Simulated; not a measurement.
## Electronic structure of SiF$_{4}$ in real space

The calculation's input:

```
crystal:
  periodic: [false, false, false]
  atoms:
    - { symbol: Si, position_ang: [0.0, 0.0, 0.0] }
    - { symbol: F, position_ang: [0.90643992, 0.90643992, 0.90643992] }
    - { symbol: F, position_ang: [0.90643992, -0.90643992, -0.90643992] }
    - { symbol: F, position_ang: [-0.90643992, 0.90643992, -0.90643992] }
    - { symbol: F, position_ang: [-0.90643992, -0.90643992, 0.90643992] }
basis:
  gaussian: { orbitals: def2-TZVP }
hamiltonian:
  xc: pbe0
relax:
  f_tol: 0.004
  max_steps: 200
output:
  orbitals: {}
```

Command:

```sh
dft run input.yaml --threads 4 --pin off --max-ram 8192MiB --backend cpu --events-out ev --progress --plain --runs-dir out
```

The fields are those of the relaxed geometry.

Method: DFT PBE0, Gaussian basis def2-TZVP.

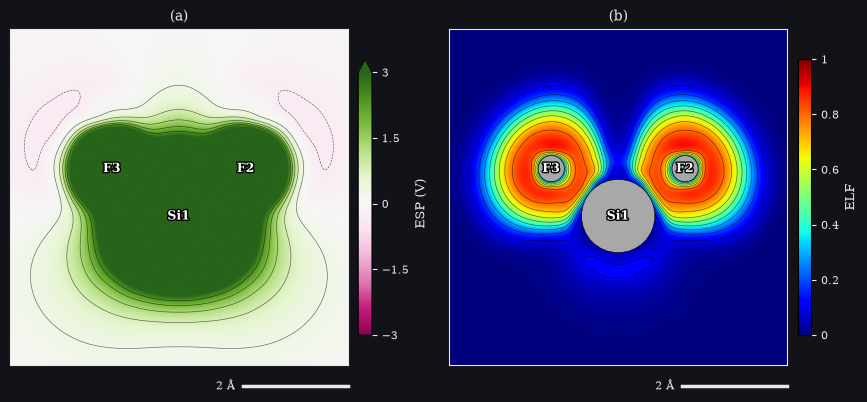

Figure 1. (a) electrostatic potential; (b) ELF on the plane of atoms F2, Si1 and F3. Grey discs cover the atomic cores in the ELF map.

> Read the bonding off the picture.

The section cuts through Si and F sites. Si–F (1.56 Å): the ELF peaks at about 0.85 in the valence shell of F, 0.6 Å from its nucleus, and is about 0.55 at the midpoint. The ELF also peaks beside F3 and F2, away from the bonds: lone-pair regions. In this plane, outside the dense part of the molecule, the potential is most negative (−0.3 V) near F2, F3, F4 and F5.

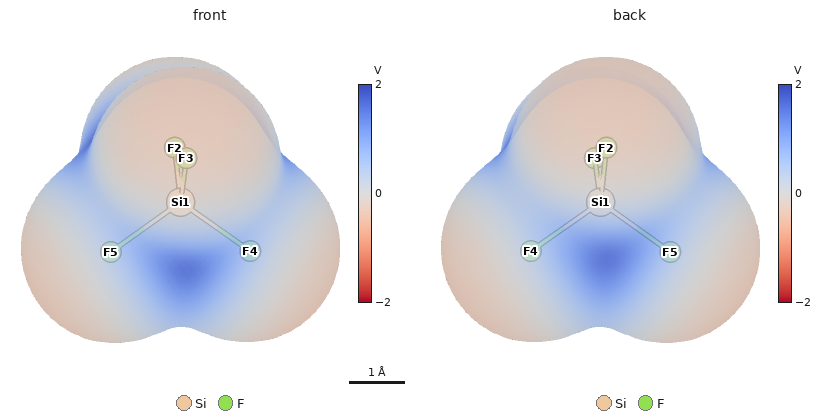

Figure 2. The molecular electrostatic potential painted on the density surface at 0.001 e/bohr³, seen from the front and from behind; red is negative and blue positive.

> Describe the electrostatic potential map.

The most negative region (about −0.3 V) lies over F2, F3, F4 and F5, the most positive (about +1.6 V) over Si1.

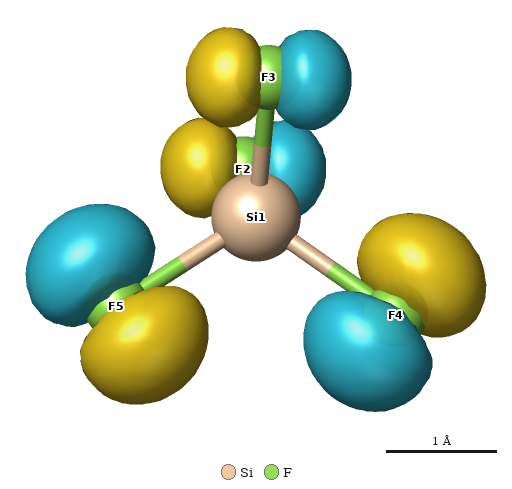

Figure 3. The HOMO at ±0.2 Å⁻³ᐟ² (yellow and cyan are the two phases), seen at a tilt.

> What is the character of this orbital?

By Hirshfeld shares it lies mainly on F4 (about 35 %), F5 (about 35 %), F3 (about 10 %) and F2 (about 10 %); largely a combination of lone pairs on F4, F5, F3 and F2. It is one of a degenerate set, so its orientation is arbitrary. Its energy is −12.77 eV.

Timing: the PBE0 relaxation behind this (5 atoms in its input) took 2.2 s (wall time) on 4 threads of AMD EPYC 9R45 (Zen 5), with a peak memory of 0.33 GiB. The host was shared, and the program was a development build.
